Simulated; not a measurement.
Σ3 (112)[1-10] symmetric tilt boundary in a CdSe-HgSe solid solution: Lowdin charge (valence less population).

Level of theory: Kohn-Sham DFT, PBE, PAW (set soft_2, large core), plane waves. Settings: cutoff 420 eV, 3×1×1 k-mesh, Fermi-Dirac occupations, smearing width 0.025 eV, threads 4, repeats 1×1×1, PAW set soft 2. The program's warnings: datasets by core. The host structure and its lattice constant were typed by rule, without a check against the phase diagram. Spin–orbit coupling is left out, which matters for the levels of the heavy elements.

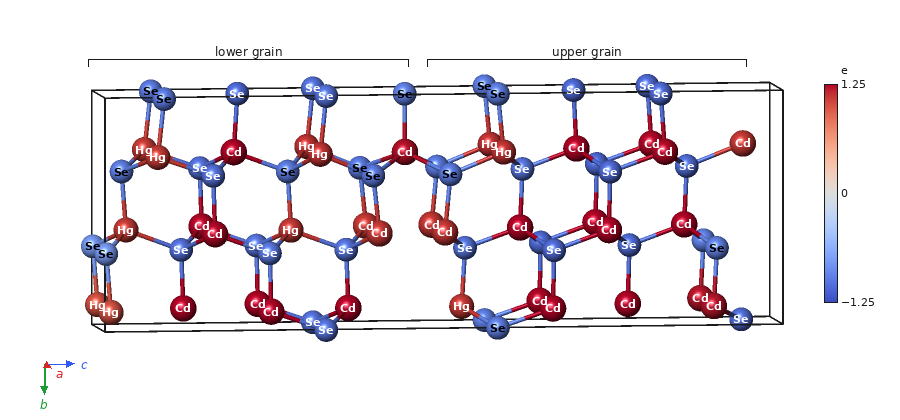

Atoms coloured by Lowdin charge (valence less population). Some periodic images of atoms are drawn too.

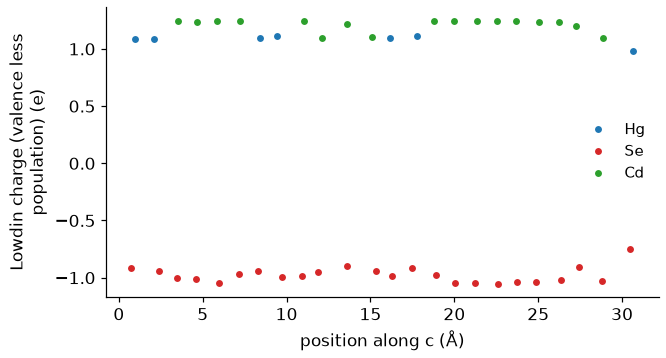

Lowdin charge (valence less population) along the cell.

Question: Describe the result.

Of the Lowdin charge (valence less population) by atom, the largest in size is 1.25 e, on Cd35; means by element: Hg 1.08, Se -0.98, Cd 1.21. Electrons move towards the most electronegative element, Se, which turns negative.

These charges lack the spilled electrons, 0.099 e an atom on average. Lowdin charge (valence less population) by element, in e:

```
element  atoms   mean  spread (r.m.s.)  least  largest
     Hg      7   1.08             0.04   0.99     1.12
     Se     24  -0.98             0.07  -1.05    -0.75
     Cd     17   1.21             0.05   1.09     1.25
```

The atoms farthest from the mean of their element:

| atom | x, y, z (Å) | Lowdin charge (valence less population) (e) |
| --- | --- | --- |
| Se20 | 0.00, 7.02, 30.46 | -0.75 |
| Cd25 | 2.15, 2.55, 28.89 | 1.09 |
| Cd19 | 0.00, 6.23, 12.13 | 1.10 |
| Cd27 | 0.00, 6.22, 15.10 | 1.10 |
| Hg3 | 0.00, 9.64, 30.68 | 0.99 |
| Se22 | 2.15, 0.14, 13.58 | -0.90 |
| Se32 | 0.00, 3.58, 22.58 | -1.05 |
| Se36 | 2.15, 0.06, 21.22 | -1.05 |

Measured cost of this study's runs, whether or not they are used above (Cd17Hg7Se24, 48 atoms, k-mesh 3×1×1, cutoff 420 eV), all on 4 threads of Intel Xeon Platinum 8488C (Sapphire Rapids), shared host:

| run | level | runs | wall time |
| --- | --- | --- | --- |
| SCF and DOS | PBE | 1 | 45 s |
| SCF | PBE, medium-accuracy support functions | 7 | 93 s to 8.7 min each |
| SCF | PBE, low-accuracy support functions | 1 | 2 min |

[Logs are printed without paths, hosts, clocks, repeated set-up lines and the standing remarks that a program may print on its own settings, such as how far it seeks lower states.]

[Hosts, paths, dates, database ids (printed as entryN), source tags and the programs' standing remarks are cut or masked in the printed files.]
